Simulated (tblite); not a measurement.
Geometry relaxation of C4H8FNSi2 (part 2 of 2)

Continued. System: C4H8FNSi2. Method: GFN2-xTB geometry optimisation, gas phase (tblite 0.8.0). It belongs to a series of runs on one base structure; here: constitutional isomer.

Geometry of the input (Å):
```
C  2.9810  0.0145  0.8181
C  1.9829  0.1372  0.1310
C  0.7914  0.2635  -0.7022
Si -0.5126  1.4948  -0.0113
N  -1.6378  0.5886  0.9483
Si -1.3315  -1.0471  0.5056
C  0.0166  -1.0571  -0.8219
F  -0.5845  -1.0965  -2.0401
H  3.8513  -0.0840  1.4235
H  1.0796  0.6112  -1.6971
H  0.0736  2.5519  0.8363
H  -1.3120  2.0811  -1.0963
H  -2.5816  0.8388  0.6541
H  -0.8695  -1.7374  1.7348
H  -2.6137  -1.6102  0.0448
H  0.6594  -1.9402  -0.7389
```

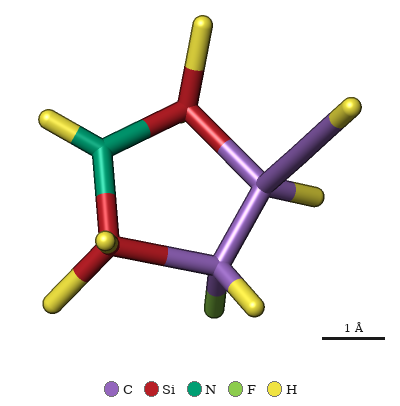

*The geometry at step 66 of the log (stick view, seen at a tilt).*

## Trajectory as extended XYZ, continued
```
16
Properties=species:S:1:pos:R:3:forces:R:3 step=37 energy=-645.61563
C     2.8259    0.0440    0.8541    0.0250   0.0040   0.0160
C     1.8775    0.1653    0.1334   -0.0630  -0.0060  -0.0200
C     0.7332    0.2764   -0.7366   -0.0540   0.0250   0.0000
Si   -0.4951    1.6153   -0.1158   -0.0140   0.0730   0.0230
N    -1.6243    0.5412    0.6501    0.0270   0.0420  -0.0130
Si   -1.3716   -1.1659    0.5275    0.0180   0.0130   0.0080
C    -0.0003   -1.0712   -0.8095    0.0120  -0.0060   0.0140
F    -0.6224   -1.1702   -2.0544    0.0090   0.0300  -0.0070
H     3.6671   -0.0459    1.4734    0.0010   0.0000   0.0190
H     1.0972    0.5201   -1.7405    0.0200  -0.0140  -0.0010
H     0.1032    2.5130    0.8776   -0.0050  -0.0300  -0.0630
H    -1.1138    2.3398   -1.2309    0.0100  -0.0110   0.0220
H    -2.3993    0.9146    1.1709    0.0400  -0.0380  -0.0150
H    -0.8582   -1.7243    1.7794    0.0060  -0.0440   0.0070
H    -2.5484   -1.8478    0.0008   -0.0160  -0.0180   0.0040
H     0.7217   -1.8954   -0.7911   -0.0170  -0.0200   0.0060
16
Properties=species:S:1:pos:R:3:forces:R:3 step=44 energy=-645.61937
C     2.7848    0.0581    0.8768    0.0060  -0.0030   0.0110
C     1.8545    0.1694    0.1312    0.0090   0.0050   0.0160
C     0.7249    0.2771   -0.7566   -0.0010  -0.0170  -0.0130
Si   -0.4933    1.6208   -0.1306    0.0070  -0.0070   0.0060
N    -1.5964    0.5408    0.6626    0.0360  -0.0120  -0.0020
Si   -1.3558   -1.1680    0.5291   -0.0210   0.0050   0.0120
C    -0.0015   -1.0727   -0.8216   -0.0240  -0.0170  -0.0060
F    -0.6311   -1.1768   -2.0618   -0.0040   0.0170  -0.0190
H     3.6074   -0.0292    1.5205    0.0200   0.0000   0.0170
H     1.1007    0.5115   -1.7576    0.0160   0.0050  -0.0130
H     0.1464    2.5066    0.8420   -0.0060   0.0330  -0.0050
H    -1.1291    2.3513   -1.2289   -0.0170  -0.0100  -0.0050
H    -2.3527    0.9046    1.2137   -0.0180   0.0220   0.0160
H    -0.8372   -1.7571    1.7666   -0.0070  -0.0040  -0.0140
H    -2.5474   -1.8285    0.0052   -0.0060  -0.0210   0.0150
H     0.7182   -1.8988   -0.8020    0.0110   0.0060  -0.0150
16
Properties=species:S:1:pos:R:3:forces:R:3 step=51 energy=-645.62150
C     2.7712    0.0629    0.8947   -0.0120  -0.0040  -0.0020
C     1.8487    0.1674    0.1377    0.0110  -0.0190   0.0090
C     0.7276    0.2734   -0.7633    0.0100   0.0010   0.0040
Si   -0.4864    1.6222   -0.1369   -0.0120  -0.0230   0.0010
N    -1.5684    0.5422    0.6868   -0.0250  -0.0160   0.0000
Si   -1.3533   -1.1685    0.5263   -0.0040  -0.0050   0.0150
C    -0.0064   -1.0730   -0.8345   -0.0030   0.0070   0.0110
F    -0.6380   -1.1653   -2.0751    0.0010   0.0150   0.0100
H     3.5860   -0.0201    1.5501   -0.0050   0.0020  -0.0060
H     1.1129    0.5044   -1.7618    0.0100   0.0140   0.0060
H     0.1618    2.5289    0.8108   -0.0080   0.0140  -0.0010
H    -1.1554    2.3378   -1.2253    0.0000  -0.0130  -0.0210
H    -2.3331    0.9085    1.2268    0.0320  -0.0040   0.0040
H    -0.8313   -1.7830    1.7499    0.0090   0.0130  -0.0020
H    -2.5557   -1.8285    0.0237    0.0080   0.0170  -0.0090
H     0.7125   -1.9004   -0.8214   -0.0110   0.0020  -0.0170
16
Properties=species:S:1:pos:R:3:forces:R:3 step=58 energy=-645.62417
C     2.7393    0.0636    0.9328    0.0170  -0.0020  -0.0040
C     1.8366    0.1498    0.1503   -0.0060   0.0340   0.0260
C     0.7325    0.2673   -0.7695    0.0240   0.0140   0.0180
Si   -0.4861    1.6145   -0.1519    0.0170   0.0180  -0.0430
N    -1.5396    0.5351    0.7062   -0.0110   0.0480   0.0330
Si   -1.3432   -1.1749    0.5271    0.0200   0.0190  -0.0190
C    -0.0155   -1.0691   -0.8524    0.0300   0.0150  -0.0420
F    -0.6631   -1.1292   -2.0859   -0.0380  -0.0020  -0.0120
H     3.5457   -0.0049    1.5999   -0.0070  -0.0210   0.0010
H     1.1391    0.5067   -1.7586   -0.0270  -0.0290   0.0170
H     0.1628    2.5635    0.7518   -0.0060  -0.0070   0.0280
H    -1.1811    2.2965   -1.2453   -0.0080  -0.0160  -0.0360
H    -2.2671    0.9131    1.2869   -0.0150  -0.0360   0.0180
H    -0.8048   -1.8056    1.7326    0.0160  -0.0050   0.0290
H    -2.5584   -1.8149    0.0332   -0.0080  -0.0020  -0.0150
H     0.6953   -1.9026   -0.8686    0.0010  -0.0280   0.0010
16
Properties=species:S:1:pos:R:3:forces:R:3 step=66 energy=-645.62762
C     2.7251    0.0589    0.9625   -0.0190  -0.0010  -0.0150
C     1.8258    0.1446    0.1755    0.0070   0.0060  -0.0020
C     0.7407    0.2654   -0.7668   -0.0010   0.0030  -0.0020
Si   -0.4914    1.6130   -0.1731    0.0030  -0.0070  -0.0110
N    -1.5112    0.5375    0.7320    0.0080   0.0060   0.0160
Si   -1.3276   -1.1714    0.5277    0.0030  -0.0030   0.0010
C    -0.0211   -1.0616   -0.8704    0.0080   0.0090  -0.0100
F    -0.6954   -1.0822   -2.0920   -0.0120   0.0160   0.0020
H     3.5208   -0.0097    1.6429   -0.0170  -0.0180  -0.0070
H     1.1637    0.5029   -1.7488    0.0050  -0.0090   0.0100
H     0.1432    2.5930    0.7082   -0.0150  -0.0100  -0.0060
H    -1.2053    2.2354   -1.2915    0.0090  -0.0060   0.0020
H    -2.2168    0.9025    1.3469   -0.0040   0.0100  -0.0070
H    -0.7769   -1.8142    1.7217    0.0040  -0.0060   0.0130
H    -2.5527   -1.7957    0.0354    0.0000  -0.0080   0.0000
H     0.6714   -1.9095   -0.9217    0.0220   0.0180   0.0170
16
Properties=species:S:1:pos:R:3:forces:R:3 step=73 energy=-645.62835
C     2.7178    0.0557    0.9669    0.0010  -0.0120   0.0110
C     1.8215    0.1454    0.1774   -0.0040   0.0030  -0.0050
C     0.7418    0.2679   -0.7694    0.0000   0.0040   0.0000
Si   -0.4944    1.6108   -0.1794    0.0030   0.0120  -0.0040
N    -1.5003    0.5374    0.7442    0.0040   0.0040  -0.0110
Si   -1.3225   -1.1713    0.5307    0.0080  -0.0020  -0.0010
C    -0.0217   -1.0568   -0.8732    0.0070   0.0040  -0.0030
F    -0.7038   -1.0673   -2.0909   -0.0020  -0.0120   0.0060
H     3.5078   -0.0209    1.6521    0.0030  -0.0110   0.0040
H     1.1722    0.4998   -1.7492   -0.0110   0.0120   0.0000
H     0.1332    2.5973    0.6981   -0.0060   0.0070  -0.0040
H    -1.2088    2.2195   -1.3045   -0.0030  -0.0020   0.0050
H    -2.2060    0.9048    1.3577   -0.0020   0.0000  -0.0050
H    -0.7695   -1.8168    1.7226    0.0010  -0.0040   0.0040
H    -2.5482   -1.7942    0.0364    0.0080  -0.0020   0.0060
H     0.6732   -1.9023   -0.9309   -0.0070  -0.0010  -0.0030
16
Properties=species:S:1:pos:R:3:forces:R:3 step=80 energy=-645.62903
C     2.7097    0.0392    0.9740   -0.0080  -0.0010  -0.0140
C     1.8208    0.1479    0.1784    0.0120  -0.0050   0.0090
C     0.7434    0.2750   -0.7708    0.0020  -0.0050   0.0010
Si   -0.4973    1.6149   -0.1861   -0.0100   0.0000   0.0130
N    -1.4921    0.5388    0.7470   -0.0040   0.0020  -0.0050
Si   -1.3116   -1.1704    0.5370    0.0010   0.0070  -0.0020
C    -0.0187   -1.0508   -0.8737   -0.0040  -0.0060   0.0010
F    -0.7129   -1.0613   -2.0846    0.0100   0.0030  -0.0020
H     3.4994   -0.0478    1.6589   -0.0110  -0.0070   0.0010
H     1.1727    0.5103   -1.7500    0.0060  -0.0010  -0.0020
H     0.1170    2.6128    0.6879    0.0010   0.0040  -0.0120
H    -1.2159    2.2073   -1.3173   -0.0040   0.0050   0.0070
H    -2.2005    0.9073    1.3567   -0.0040  -0.0080   0.0030
H    -0.7621   -1.8213    1.7279    0.0090   0.0140  -0.0030
H    -2.5354   -1.7973    0.0430    0.0010   0.0000   0.0040
H     0.6759   -1.8957   -0.9397    0.0040   0.0000   0.0010
16
Properties=species:S:1:pos:R:3:forces:R:3 step=88 energy=-645.62959
C     2.6973    0.0221    0.9815   -0.0030  -0.0020   0.0070
C     1.8166    0.1474    0.1795   -0.0110  -0.0020  -0.0020
C     0.7443    0.2803   -0.7744   -0.0070   0.0000  -0.0040
Si   -0.5017    1.6174   -0.1914    0.0030  -0.0030   0.0010
N    -1.4850    0.5402    0.7518   -0.0070  -0.0040   0.0040
Si   -1.2997   -1.1682    0.5398   -0.0010  -0.0030   0.0020
C    -0.0163   -1.0460   -0.8792   -0.0070  -0.0050   0.0050
F    -0.7152   -1.0547   -2.0871    0.0030   0.0050  -0.0010
H     3.4752   -0.0778    1.6775    0.0080  -0.0010   0.0010
H     1.1767    0.5154   -1.7522    0.0060   0.0080  -0.0010
H     0.1096    2.6327    0.6638    0.0070  -0.0060   0.0060
H    -1.2322    2.1968   -1.3205   -0.0100   0.0070  -0.0140
H    -2.1921    0.9028    1.3666    0.0050   0.0050  -0.0040
H    -0.7388   -1.8124    1.7293    0.0040   0.0080  -0.0110
H    -2.5256   -1.7976    0.0539    0.0050  -0.0030   0.0070
H     0.6794   -1.8895   -0.9502    0.0040  -0.0030   0.0030
16
Properties=species:S:1:pos:R:3:forces:R:3 step=95 energy=-645.62984
C     2.6911    0.0133    0.9843    0.0020   0.0010   0.0010
C     1.8120    0.1471    0.1818   -0.0020   0.0030  -0.0010
C     0.7423    0.2831   -0.7749    0.0010   0.0020  -0.0010
Si   -0.5055    1.6195   -0.1947    0.0020  -0.0010  -0.0010
N    -1.4882    0.5413    0.7481   -0.0040   0.0000  -0.0040
Si   -1.2971   -1.1668    0.5399    0.0010   0.0010   0.0030
C    -0.0158   -1.0446   -0.8806    0.0010   0.0030  -0.0020
F    -0.7117   -1.0556   -2.0898   -0.0040  -0.0010  -0.0030
H     3.4714   -0.0919    1.6772   -0.0030   0.0010   0.0010
H     1.1780    0.5209   -1.7506    0.0030  -0.0040   0.0000
H     0.1108    2.6305    0.6621    0.0000   0.0010   0.0030
H    -1.2384    2.2013   -1.3225    0.0050  -0.0030   0.0040
H    -2.1926    0.9047    1.3652   -0.0050   0.0020  -0.0010
H    -0.7256   -1.8015    1.7287    0.0040  -0.0030   0.0020
H    -2.5209   -1.8058    0.0624    0.0010   0.0000   0.0040
H     0.6824   -1.8866   -0.9481   -0.0030   0.0000  -0.0040
```

## Results in brief

```csv
quantity,value
outcome,converged
total energy,−645.6298 eV
hardware,"1 CPU thread, shared host"
wall time,0.73 s
peak memory,0.18 GiB
```

Hardware used: one thread of Arm Neoverse V1. The machine was shared with other jobs.
